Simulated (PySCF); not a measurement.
# C₂H₄ClFGaN: NMR shifts, electronic excitations and K edges in gas and solvents

Aim: compute the NMR shifts, electronic excitations and K edges of C₂H₄ClFGaN (`CC#[N+][Ga@@H-]([F])[Cl]`), and see what a dielectric continuum does where one was used.

Computed with PySCF 2.14.0, with density-fitted response routines of our own, on a single molecule, in the gas phase or a continuum. Atoms are numbered from 0 throughout.

## 1. Starting geometry

10 atoms, charge 0, multiplicity 1; geometry from: GFN2-xTB. The atoms were then displaced at random by about 0.01 Å, so the start is not that level's minimum.

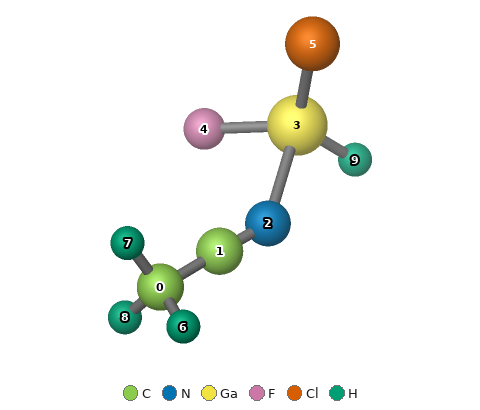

The starting geometry (carbon green, nitrogen blue, gallium yellow, fluorine pink, chlorine orange, hydrogen teal), atoms numbered.

## 2. Optimising the geometry at PBE0-D3(BJ)/def2-SVP

Job settings and geometry (Å):

```
{"job": {"xc": "PBE0", "basis": "def2-SVP", "d3": "d3bj", "grid": 1, "shake": 0.01, "kind": "geom"}, "charge": 0, "multiplicity": 1}
C     -2.072580    -0.243570     0.170790
C     -0.722130    -0.008160     0.443080
N      0.370680     0.164990     0.684330
Ga     2.366180     0.207470    -0.201320
F      1.864400    -1.127790    -1.282440
Cl     2.359740     2.098670    -1.073070
H     -2.698030     0.224970     0.949220
H     -2.320130     0.243940    -0.798550
H     -2.287210    -1.284500     0.133430
H      3.189500    -0.296940     0.953470
```

Started as:

```console
OMP_NUM_THREADS=1 python probes_run.py task.json out
```

The driver reads the jobs from task.json and runs them one after another.

Output:

```text
step   0  E = -2617.13824636  max force = 0.056771
step   1  E = -2617.14690472  max force = 0.004832
step   2  E = -2617.14712626  max force = 0.004241
step   3  E = -2617.14747457  max force = 0.003703
step   4  E = -2617.14770674  max force = 0.002796
step   5  E = -2617.14792335  max force = 0.002457
step   6  E = -2617.14815186  max force = 0.001749
step   7  E = -2617.14841325  max force = 0.002219
step   8  E = -2617.14848327  max force = 0.002323
step   9  E = -2617.14851264  max force = 0.001861
step  10  E = -2617.14851979  max force = 0.001746
step  11  E = -2617.14852193  max force = 0.001651
step  12  E = -2617.14852649  max force = 0.001603
step  13  E = -2617.14852969  max force = 0.001591
step  14  E = -2617.14852976  max force = 0.001604
step  15  E = -2617.14852910  max force = 0.001623
step  16  E = -2617.14852861  max force = 0.001634
step  17  E = -2617.14852837  max force = 0.001642
step  18  E = -2617.14852825  max force = 0.001645
step  19  E = -2617.14852820  max force = 0.001646
step  20  E = -2617.14852817  max force = 0.001647
step  21  E = -2617.14852813  max force = 0.001648
step  22  E = -2617.14852810  max force = 0.001649
step  23  E = -2617.14852807  max force = 0.001650
step  24  E = -2617.14852804  max force = 0.001652
step  25  E = -2617.14852801  max force = 0.001652
step  26  E = -2617.14852799  max force = 0.001652
step  27  E = -2617.14852798  max force = 0.001653
step  28  E = -2617.14852796  max force = 0.001653
step  29  E = -2617.14852795  max force = 0.001654
step  30  E = -2617.14852794  max force = 0.001654
step  31  E = -2617.14852793  max force = 0.001655
step  32  E = -2617.14852792  max force = 0.001655
step  33  E = -2617.14852792  max force = 0.001655
step  34  E = -2617.14852791  max force = 0.001655
step  35  E = -2617.14852791  max force = 0.001655
step  36  E = -2617.14852791  max force = 0.001656
step  37  E = -2617.14852791  max force = 0.001656
step  38  E = -2617.14852791  max force = 0.001655
step  39  E = -2617.14852791  max force = 0.001655
step  40  E = -2617.14852792  max force = 0.001656
step  41  E = -2617.14852792  max force = 0.001656
step  42  E = -2617.14852792  max force = 0.001656
step  43  E = -2617.14852793  max force = 0.001656
step  44  E = -2617.14852793  max force = 0.001656
step  45  E = -2617.14852794  max force = 0.001656
optimisation not converged
```

Wall time 4.2 min (1 thread of Intel Xeon Platinum 8375C at 2.90GHz, shared host); peak memory 0.53 GiB.

The steps of the relaxation: (not every step is listed)

```tsv
step	energy from step 0 (eV)	largest force component (eV/Å)
0	0.0000	2.9193
1	-0.2356	0.2485
2	-0.2416	0.2181
3	-0.2511	0.1904
4	-0.2574	0.1438
5	-0.2633	0.1263
6	-0.2695	0.0899
7	-0.2767	0.1141
8	-0.2786	0.1195
11	-0.2796	0.0849
14	-0.2798	0.0825
17	-0.2798	0.0844
20	-0.2798	0.0847
23	-0.2798	0.0848
26	-0.2798	0.0849
29	-0.2798	0.0851
32	-0.2798	0.0851
35	-0.2798	0.0851
38	-0.2798	0.0851
40	-0.2798	0.0852
41	-0.2798	0.0852
42	-0.2798	0.0852
43	-0.2798	0.0852
44	-0.2798	0.0852
45	-0.2798	0.0852
```

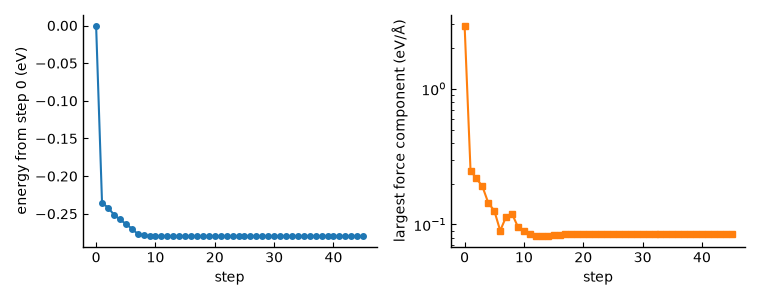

Energy and largest force along the relaxation.

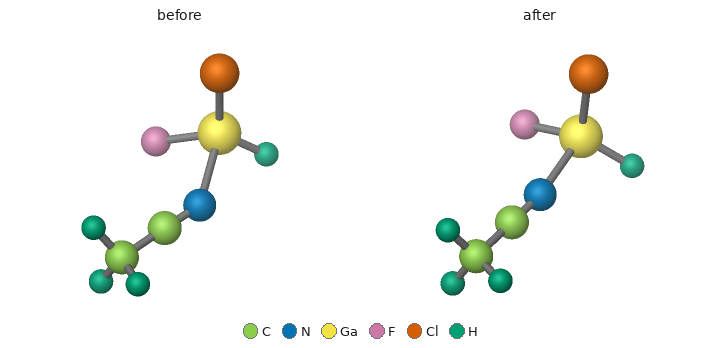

Before and after, at one scale.

Distances of close pairs at the start and the end, largest changes first:

```tsv
bond	before (Å)	after (Å)	change (Å)
Ga3–Cl5	2.082	2.172	+0.090
N2–Ga3	2.184	2.111	-0.072
Ga3–H9	1.505	1.554	+0.049
C0–C1	1.398	1.445	+0.047
C0–H8	1.063	1.099	+0.036
Ga3–F4	1.790	1.766	-0.024
C1–N2	1.132	1.151	+0.018
C0–H7	1.113	1.100	-0.013
```

The final coordinates are the input of the step that follows.

The optimisation stopped before it met its thresholds, so this geometry is not quite a stationary point, and what follows inherits that.

```tsv
at the end point	value
point group (found at 0.08 Å tolerance)	C1
rotational constants (GHz, main isotopes)	2.722, 1.054, 0.854
dipole moment (D)	8.76
```

## 3. NMR shieldings: PBE0/pcSseg-1 in dimethylsulfoxide

Job settings and geometry (Å):

```
{"job": {"kind": "nmr", "xc": "PBE0", "basis": "pcSseg-1", "solvent": "dimethylsulfoxide", "pop": true}, "charge": 0, "multiplicity": 1}
C     -2.233987    -0.129944     0.132947
C     -0.791150    -0.074864     0.186891
N      0.357650    -0.016521     0.217666
Ga     2.450095     0.043199    -0.056785
F      2.459060    -1.164038    -1.345661
Cl     2.549475     2.071057    -0.828608
H     -2.659023     0.360830     1.019920
H     -2.584254     0.388189    -0.771442
H     -2.564804    -1.177715     0.101564
H      3.066873    -0.320672     1.322321
```

Level: GIAO PBE0/pcSseg-1 NMR shielding, non-relativistic, IEF-PCM dimethylsulfoxide.

Output:

```text
coarse grid: 44400 points
cycle   1  E = -2617.3387653742  dE = -1.549e-01  |g| = 1.181e+00  |ddm| = 2.983e+00
cycle   2  E = -2617.1180721481  dE =  2.207e-01  |g| = 1.705e+00  |ddm| = 1.549e+00
cycle   3  E = -2617.4845462257  dE = -3.665e-01  |g| = 2.276e-01  |ddm| = 1.024e+00
cycle   4  E = -2617.4918241909  dE = -7.278e-03  |g| = 9.060e-02  |ddm| = 1.650e-01
cycle   5  E = -2617.4928221619  dE = -9.980e-04  |g| = 4.488e-02  |ddm| = 6.177e-02
cycle   6  E = -2617.4932053996  dE = -3.832e-04  |g| = 3.303e-03  |ddm| = 2.362e-02
cycle   7  E = -2617.4932067673  dE = -1.368e-06  |g| = 1.525e-03  |ddm| = 3.643e-03
final grid: 91536 points
cycle   8  E = -2617.4932432016  dE = -5.891e-08  |g| = 1.617e-03  |ddm| = 2.742e-03
cycle   9  E = -2617.4932429436  dE =  2.580e-07  |g| = 1.993e-03  |ddm| = 2.610e-03
cycle  10  E = -2617.4932436335  dE = -6.899e-07  |g| = 5.307e-04  |ddm| = 1.398e-03
cycle  11  E = -2617.4932436886  dE = -5.515e-08  |g| = 5.603e-05  |ddm| = 2.929e-04
cycle  12  E = -2617.4932436892  dE = -5.352e-10  |g| = 7.132e-06  |ddm| = 3.394e-05
converged SCF energy = -2617.4932436892

GIAO shielding tensors (ppm)
atom      isotropic    diamagn.    paramagn.     s11        s22        s33       span
  0 C      183.436     249.120     -65.684    173.174    173.616    203.519     30.345
  1 C       55.196     270.114    -214.919    -57.723    -55.336    278.646    336.369
  2 N       39.368     340.511    -301.142   -107.119   -101.013    326.236    433.355
  3 Ga    1561.973    2637.112   -1075.139   1324.499   1599.247   1762.175    437.676
  4 F      367.172     478.123    -110.950    315.517    375.944    410.057     94.540
  5 Cl     977.635    1149.561    -171.926    889.804    966.332   1076.769    186.965
  6 H       28.618      26.071       2.547     23.659     26.195     35.998     12.339
  7 H       28.560      26.912       1.648     23.501     26.647     35.532     12.030
  8 H       28.611      26.335       2.276     23.612     26.241     35.980     12.368
  9 H       26.756      27.078      -0.322     20.511     21.025     38.731     18.219
```

Wall time 18 s (1 thread of Intel Xeon Platinum 8375C at 2.90GHz, shared host); peak memory 0.9 GiB.

Shifts follow as δ = σ(reference) − σ, with reference shieldings (ppm) from runs at the same level and on the same kind of geometry: 1H TMS 31.24, 13C TMS 185.5, 19F CFCl3 180.6, 15N NH3 268.5, 71Ga GaH4- 1693. The references are single molecules in the same continuum, so shifts against H2O, NH3, PH3, H3PO4 or CFCl3 are not on the usual liquid scales and can be off by tens of ppm. Shifts against hydride references such as AlH4− lie on their own scale. Atoms listed in one row are averaged.

```tsv
atoms	environment	σ (ppm)	δ (ppm)
C1	nitrilium-type carbon	55.2	130.3
C0	methyl carbon α to a nitrile	183.4	2.0
H9	hydrogen on a Ga bonded to Cl, F, N	26.76	4.48
H6, H7, H8	hydrogen on a methyl carbon α to a nitrile	28.60	2.64
N2	donor nitrogen of a Lewis adduct	39.4	229.2
Ga3	Ga bonded to Cl, F, N, H	1562	131
F4	fluorine bonded to Ga	367.2	-186.6
Cl5	chlorine bonded to Ga	978	–
```

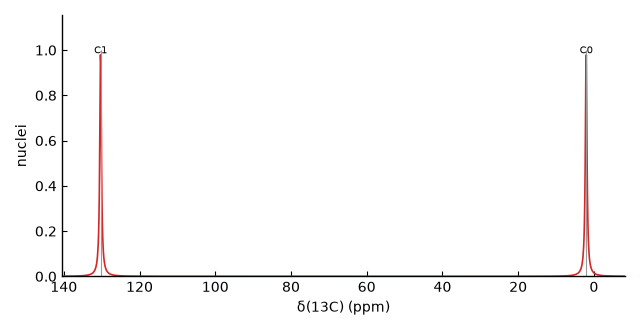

13C lines at the computed shifts, without couplings. Lines are broadened to a width of 0.51 ppm (Lorentzian).

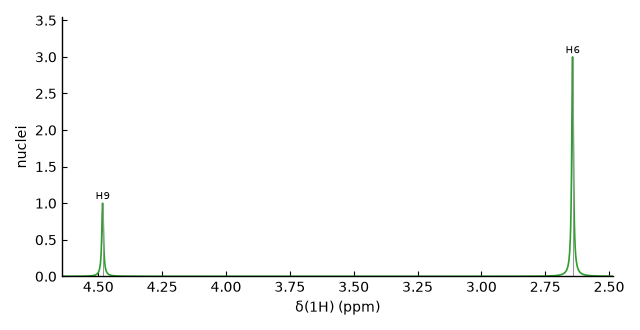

1H lines at the computed shifts, without couplings. Lines are broadened to a width of 0.01 ppm (Lorentzian).

Charges from the same density, by scheme (e):

```tsv
atoms	Mulliken	IAO	Hirshfeld	ESP fit
C0	-0.20	-0.46	-0.04	-0.60
C1	0.27	0.31	0.21	0.57
N2	-0.54	-0.21	-0.13	-0.43
Ga3	1.06	0.85	0.43	0.78
F4	-0.55	-0.58	-0.36	-0.46
Cl5	-0.51	-0.41	-0.30	-0.42
```

Hirshfeld charges:

```tsv
atom	value (e)
C0	-0.04
C1	0.21
N2	-0.13
Ga3	0.43
F4	-0.36
Cl5	-0.30
H6	0.10
H7	0.10
H8	0.10
H9	-0.12
```

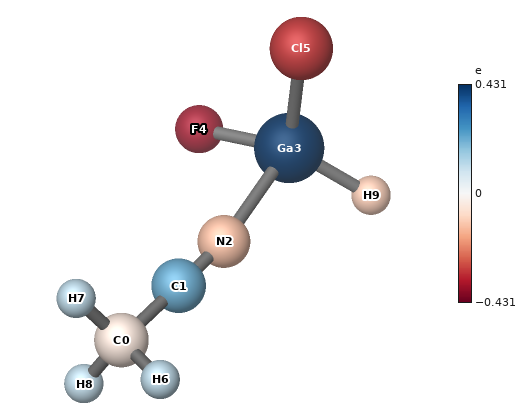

Hirshfeld charges, as colours on the atoms.

Mayer bond orders: C0–C1 1.07, C1–N2 2.76, N2–Ga3 0.25, Ga3–F4 0.76, Ga3–Cl5 0.77.

## 4. Nuclear shieldings: PBE0/pcSseg-1 in water

The job, as its differences from that of step 3:

```diff
@@ -1,2 +1,2 @@
-{"job": {"kind": "nmr", "xc": "PBE0", "basis": "pcSseg-1", "solvent": "dimethylsulfoxide", "pop": true}, "charge": 0, "multiplicity": 1}
+{"job": {"kind": "nmr", "xc": "PBE0", "basis": "pcSseg-1", "solvent": "water", "pop": false}, "charge": 0, "multiplicity": 1}
 C     -2.233987    -0.129944     0.132947
```

Level: GIAO PBE0/pcSseg-1 NMR shielding, non-relativistic, IEF-PCM water.

Output:

```text
coarse grid: 44400 points
cycle   1  E = -2617.3391619873  dE = -1.553e-01  |g| = 1.181e+00  |ddm| = 2.983e+00
cycle   2  E = -2617.1192623150  dE =  2.199e-01  |g| = 1.704e+00  |ddm| = 1.548e+00
cycle   3  E = -2617.4848727972  dE = -3.656e-01  |g| = 2.269e-01  |ddm| = 1.023e+00
cycle   4  E = -2617.4921087808  dE = -7.236e-03  |g| = 9.037e-02  |ddm| = 1.646e-01
cycle   5  E = -2617.4931018652  dE = -9.931e-04  |g| = 4.465e-02  |ddm| = 6.150e-02
cycle   6  E = -2617.4934811882  dE = -3.793e-04  |g| = 3.299e-03  |ddm| = 2.350e-02
cycle   7  E = -2617.4934825516  dE = -1.363e-06  |g| = 1.524e-03  |ddm| = 3.642e-03
final grid: 91536 points
cycle   8  E = -2617.4935190048  dE = -5.787e-08  |g| = 1.617e-03  |ddm| = 2.744e-03
cycle   9  E = -2617.4935187417  dE =  2.631e-07  |g| = 1.999e-03  |ddm| = 2.614e-03
cycle  10  E = -2617.4935194368  dE = -6.951e-07  |g| = 5.332e-04  |ddm| = 1.402e-03
cycle  11  E = -2617.4935194925  dE = -5.572e-08  |g| = 5.590e-05  |ddm| = 2.944e-04
cycle  12  E = -2617.4935194931  dE = -5.366e-10  |g| = 7.040e-06  |ddm| = 3.383e-05
converged SCF energy = -2617.4935194931

GIAO shielding tensors (ppm)
atom      isotropic    diamagn.    paramagn.     s11        s22        s33       span
  0 C      183.436     249.123     -65.687    173.155    173.597    203.555     30.401
  1 C       55.109     270.114    -215.005    -57.854    -55.470    278.650    336.504
  2 N       39.570     340.511    -300.940   -106.820   -100.709    326.240    433.061
  3 Ga    1562.148    2637.110   -1074.962   1324.754   1599.275   1762.416    437.662
  4 F      367.321     478.139    -110.817    315.748    376.057    410.158     94.410
  5 Cl     977.833    1149.565    -171.732    890.101    966.526   1076.873    186.773
  6 H       28.611      26.062       2.549     23.652     26.187     35.995     12.342
  7 H       28.556      26.907       1.649     23.497     26.642     35.530     12.032
  8 H       28.606      26.328       2.277     23.607     26.234     35.977     12.370
  9 H       26.756      27.078      -0.322     20.511     21.025     38.731     18.220
```

Wall time 15 s (1 thread of Intel Xeon Platinum 8375C at 2.90GHz, shared host); peak memory 0.82 GiB.

Key values: δ C1 130.4, C0 2.1, N2 229.0, Ga3 131, H9 4.48, H6 2.65 ppm (means over like atoms).

## 5. TDDFT and polarisability: PBE0/def2-SVPD

The job, as its differences from that of step 4:

```diff
@@ -1,2 +1,2 @@
-{"job": {"kind": "nmr", "xc": "PBE0", "basis": "pcSseg-1", "solvent": "water", "pop": false}, "charge": 0, "multiplicity": 1}
+{"job": {"kind": "uv", "xc": "PBE0", "basis": "def2-SVPD", "dynamic": true, "nstates": 6, "ntriplets": 0}, "charge": 0, "multiplicity": 1}
 C     -2.233987    -0.129944     0.132947
```

Level: TDDFT PBE0/def2-SVPD, vertical, gas phase, core orbitals frozen in the response.

Output:

```text
coarse grid: 44400 points
cycle   1  E = -2617.0432153929  dE = -1.193e-01  |g| = 8.237e-01  |ddm| = 4.537e+00
cycle   2  E = -2616.7766833182  dE =  2.665e-01  |g| = 1.512e+00  |ddm| = 2.141e+00
cycle   3  E = -2617.1602762262  dE = -3.836e-01  |g| = 1.864e-01  |ddm| = 1.311e+00
cycle   4  E = -2617.1659015094  dE = -5.625e-03  |g| = 7.175e-02  |ddm| = 2.442e-01
cycle   5  E = -2617.1665680397  dE = -6.665e-04  |g| = 4.505e-02  |ddm| = 9.791e-02
cycle   6  E = -2617.1669668054  dE = -3.988e-04  |g| = 3.392e-03  |ddm| = 3.456e-02
cycle   7  E = -2617.1669690299  dE = -2.224e-06  |g| = 1.186e-03  |ddm| = 5.996e-03
final grid: 91536 points
cycle   8  E = -2617.1669852930  dE =  2.583e-09  |g| = 1.378e-03  |ddm| = 3.934e-03
cycle   9  E = -2617.1669850053  dE =  2.877e-07  |g| = 1.876e-03  |ddm| = 3.140e-03
cycle  10  E = -2617.1669855983  dE = -5.930e-07  |g| = 4.546e-04  |ddm| = 1.731e-03
cycle  11  E = -2617.1669856401  dE = -4.176e-08  |g| = 6.678e-05  |ddm| = 4.232e-04
cycle  12  E = -2617.1669856410  dE = -9.250e-10  |g| = 1.089e-05  |ddm| = 6.397e-05
converged SCF energy = -2617.1669856410

Static polarisability (au): isotropic 72.039, principal 58.704 69.173 88.240

Singlet excitations
state   eV       nm        f      main configurations
  1   6.0732    204.1   0.00159   H->L 0.55, H->L+1 0.43
  2   6.1026    203.2   0.00168   H->L+1 0.56, H->L 0.43
  3   6.2606    198.0   0.00431   H-1->L 0.81, H-1->L+1 0.16
  4   6.3110    196.5   0.01828   H-1->L+1 0.81, H-1->L 0.16
  5   6.6954    185.2   0.00233   H-2->L 0.82, H-2->L+1 0.16
  6   6.8050    182.2   0.05970   H-2->L+1 0.82, H-2->L 0.15
```

Run time: 23 s. Hardware: 1 thread of Intel Xeon Platinum 8375C at 2.90GHz, shared host; peak memory 0.82 GiB.

Frontier orbitals and where they lie:

```tsv
orbital	eV	atoms
HOMO−3	-9.91	F4 71 %, Cl5 13 %, Ga3 8 %
HOMO−2	-8.86	Cl5 39 %, F4 20 %, Ga3 20 %
HOMO−1	-8.37	Cl5 90 %, Ga3 6 %
HOMO	-8.17	Cl5 76 %, Ga3 12 %, H9 8 %
LUMO	-1.12	N2 36 %, C1 34 %, C0 12 %
LUMO+1	-1.09	N2 36 %, C1 34 %, C0 13 %
LUMO+2	-0.40	C0 35 %, C1 22 %, H6 11 %
```

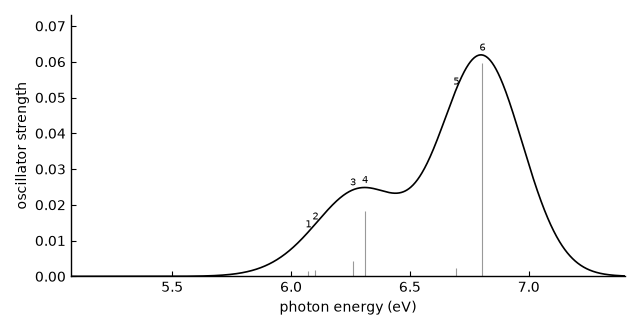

Absorption spectrum from the 6 singlet states computed; above the last one it falls off for lack of states. Lines are broadened to a width of 0.40 eV (Gaussian).

Further results of this job:

```tsv
property	computed
dipole moment (D)	8.88
polarisability (Å³)	10.68
HOMO–LUMO gap (eV)	7.05
−ε(HOMO) (eV)	8.17
C6 with itself (au)	2017
```

## 6. TDDFT and polarisability: PBE0/def2-SVPD in dimethylsulfoxide

The job, as its differences from that of step 5:

```diff
@@ -1,2 +1,2 @@
-{"job": {"kind": "uv", "xc": "PBE0", "basis": "def2-SVPD", "dynamic": true, "nstates": 6, "ntriplets": 0}, "charge": 0, "multiplicity": 1}
+{"job": {"kind": "uv", "xc": "PBE0", "basis": "def2-SVPD", "solvent": "dimethylsulfoxide", "nstates": 6, "ntriplets": 0}, "charge": 0, "multiplicity": 1}
 C     -2.233987    -0.129944     0.132947
```

With the program's defaults for keys left out, this is: TDDFT PBE0/def2-SVPD, vertical, IEF-PCM dimethylsulfoxide (non-equilibrium linear response), core orbitals frozen in the response.

Output:

```text
coarse grid: 44400 points
cycle   1  E = -2617.0807732141  dE = -1.561e-01  |g| = 8.055e-01  |ddm| = 4.532e+00
cycle   2  E = -2616.8935440685  dE =  1.872e-01  |g| = 1.356e+00  |ddm| = 2.035e+00
cycle   3  E = -2617.1860507888  dE = -2.925e-01  |g| = 1.502e-01  |ddm| = 1.161e+00
cycle   4  E = -2617.1899074229  dE = -3.857e-03  |g| = 4.951e-02  |ddm| = 1.969e-01
cycle   5  E = -2617.1901850003  dE = -2.776e-04  |g| = 3.099e-02  |ddm| = 6.541e-02
cycle   6  E = -2617.1903767094  dE = -1.917e-04  |g| = 3.447e-03  |ddm| = 2.545e-02
cycle   7  E = -2617.1903788957  dE = -2.186e-06  |g| = 9.004e-04  |ddm| = 5.465e-03
final grid: 91536 points
cycle   8  E = -2617.1903950843  dE = -1.502e-08  |g| = 1.063e-03  |ddm| = 3.442e-03
cycle   9  E = -2617.1903949242  dE =  1.601e-07  |g| = 1.442e-03  |ddm| = 2.237e-03
cycle  10  E = -2617.1903952685  dE = -3.443e-07  |g| = 2.595e-04  |ddm| = 1.205e-03
cycle  11  E = -2617.1903952815  dE = -1.295e-08  |g| = 4.297e-05  |ddm| = 2.573e-04
cycle  12  E = -2617.1903952818  dE = -3.820e-10  |g| = 7.268e-06  |ddm| = 4.169e-05
converged SCF energy = -2617.1903952818

Static polarisability (au): isotropic 92.489, principal 78.162 90.792 108.514

Singlet excitations
state   eV       nm        f      main configurations
  1   7.1517    173.4   0.03826   H->L 0.82, H->L+1 0.10
  2   7.3121    169.6   0.00925   H->L+1 0.85, H->L 0.11
  3   7.3725    168.2   0.04423   H-1->L 0.77, H-1->L+1 0.10
  4   7.5320    164.6   0.01572   H-1->L+1 0.63, H-2->L 0.15
  5   7.7464    160.1   0.02529   H-2->L 0.34, H-1->L+1 0.17, H-2->L+1 0.16
  6   7.7693    159.6   0.08375   H-2->L+1 0.39, H->L+2 0.19, H-2->L 0.16
```

Run time: 20 s. Hardware: 1 thread of Intel Xeon Platinum 8375C at 2.90GHz, shared host; peak memory 0.83 GiB.

In short: HOMO -8.77 eV, LUMO -0.48 eV; lowest singlet 7.15 eV.

## 7. Excited states and response: PBE0/def2-SVPD in water

The job, as its differences from that of step 6:

```diff
@@ -1,2 +1,2 @@
-{"job": {"kind": "uv", "xc": "PBE0", "basis": "def2-SVPD", "solvent": "dimethylsulfoxide", "nstates": 6, "ntriplets": 0}, "charge": 0, "multiplicity": 1}
+{"job": {"kind": "uv", "xc": "PBE0", "basis": "def2-SVPD", "solvent": "water", "nstates": 6, "ntriplets": 0}, "charge": 0, "multiplicity": 1}
 C     -2.233987    -0.129944     0.132947
```

Method: TDDFT PBE0/def2-SVPD, vertical, IEF-PCM water (non-equilibrium linear response), core orbitals frozen in the response.

Output:

```text
coarse grid: 44400 points
cycle   1  E = -2617.0811668375  dE = -1.565e-01  |g| = 8.053e-01  |ddm| = 4.532e+00
cycle   2  E = -2616.8945994558  dE =  1.866e-01  |g| = 1.354e+00  |ddm| = 2.034e+00
cycle   3  E = -2617.1863509822  dE = -2.918e-01  |g| = 1.499e-01  |ddm| = 1.160e+00
cycle   4  E = -2617.1901908203  dE = -3.840e-03  |g| = 4.929e-02  |ddm| = 1.965e-01
cycle   5  E = -2617.1904653441  dE = -2.745e-04  |g| = 3.084e-02  |ddm| = 6.508e-02
cycle   6  E = -2617.1906553372  dE = -1.900e-04  |g| = 3.447e-03  |ddm| = 2.536e-02
cycle   7  E = -2617.1906575253  dE = -2.188e-06  |g| = 8.980e-04  |ddm| = 5.465e-03
final grid: 91536 points
cycle   8  E = -2617.1906737145  dE = -1.487e-08  |g| = 1.062e-03  |ddm| = 3.438e-03
cycle   9  E = -2617.1906735531  dE =  1.615e-07  |g| = 1.442e-03  |ddm| = 2.233e-03
cycle  10  E = -2617.1906738979  dE = -3.448e-07  |g| = 2.605e-04  |ddm| = 1.206e-03
cycle  11  E = -2617.1906739109  dE = -1.308e-08  |g| = 4.294e-05  |ddm| = 2.583e-04
cycle  12  E = -2617.1906739113  dE = -3.761e-10  |g| = 7.243e-06  |ddm| = 4.167e-05
converged SCF energy = -2617.1906739113

Static polarisability (au): isotropic 92.858, principal 78.559 91.180 108.836

Singlet excitations
state   eV       nm        f      main configurations
  1   7.1647    173.0   0.03511   H->L 0.83, H->L+1 0.10
  2   7.3258    169.2   0.00848   H->L+1 0.85, H->L 0.10
  3   7.3838    167.9   0.04090   H-1->L 0.77, H-1->L+1 0.09
  4   7.5441    164.3   0.01461   H-1->L+1 0.62, H-2->L 0.16
  5   7.7580    159.8   0.01697   H-2->L 0.28, H-2->L+1 0.20, H-1->L+1 0.18
  6   7.7799    159.4   0.08252   H-2->L+1 0.33, H->L+2 0.21, H-2->L 0.20
```

Run time: 19 s. Hardware: 1 thread of Intel Xeon Platinum 8375C at 2.90GHz, shared host; peak memory 0.82 GiB.

This run: HOMO -8.77 eV, LUMO -0.47 eV; lowest singlet 7.16 eV.

(Part 1 of 2 ends here.)
